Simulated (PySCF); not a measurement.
The calculation's input:

```
{"job": {"kind": "nmr", "xc": "PBE0", "basis": "pcSseg-1"}, "charge": 0, "multiplicity": 1}
C     -0.351694    -1.179207    -2.216760
C     -0.274064    -0.019505    -1.587462
P      0.128504    -0.020768     0.194455
C      1.008819     1.585553     0.397059
C     -1.482571     0.162254     1.057574
C     -2.309655     1.372638     0.653110
N      0.795915    -1.311336     0.768319
Si     2.379150    -1.912356     0.491749
H     -0.582050    -1.269072    -3.266757
H     -0.170126    -2.092854    -1.670799
H     -0.426691     0.924628    -2.093842
H      0.455744     2.419601    -0.028109
H      1.173766     1.749791     1.461361
H      1.975660     1.500025    -0.097637
H     -2.020903    -0.767682     0.852832
H     -1.250434     0.175363     2.126037
H     -1.796919     2.298002     0.905406
H     -3.264944     1.365125     1.175319
H     -2.507388     1.364581    -0.416968
H      3.415088    -1.057081     1.094053
H      2.734723    -2.043671    -0.932238
H      2.359661    -3.224643     1.132450
```

Launched as:

```sh
OMP_NUM_THREADS=1 python probes_run.py task.json out
```

Geometry: GFN2-xTB.

Theory: PySCF, PBE0/pcSseg-1, SCF density, gas phase, non-relativistic.

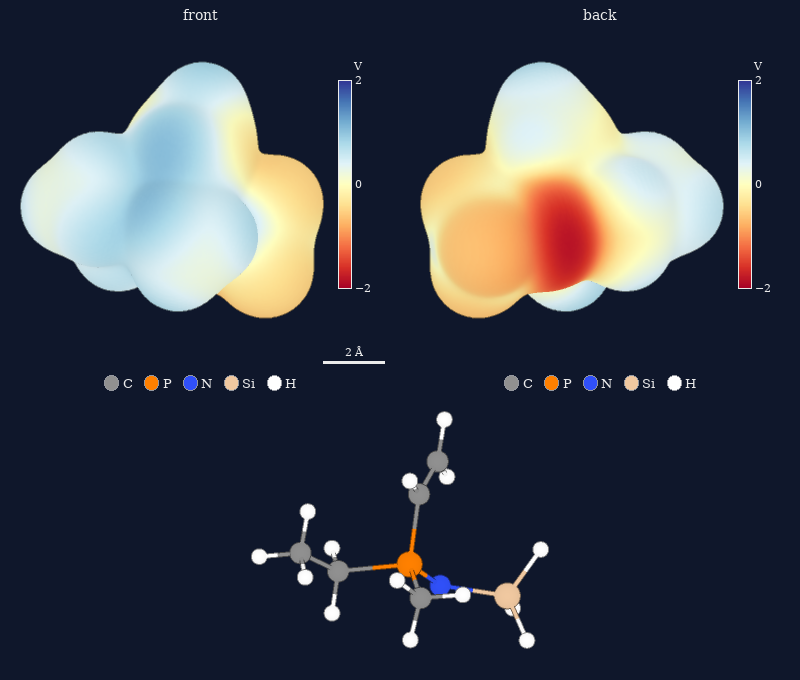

C$_{5}$H$_{14}$NPSi. The molecular electrostatic potential painted on the density surface at 0.001 e/bohr³, seen from the front and from behind; red is negative and blue positive. The bare structure is drawn below in the same view.

**Describe the electrostatic potential map.**

The most negative region (about −1.8 V) lies over N7, the most positive (about +1.0 V) over H11 and H12. N7 is a likely acceptor of a hydrogen bond.

Cost: the PBE0/pcSseg-1 NMR shielding run behind this (22 atoms in its input) needed 57 s (wall time) on one thread of Arm Neoverse V1, with a peak memory of 1 GiB. The host was shared, so the time is rough.
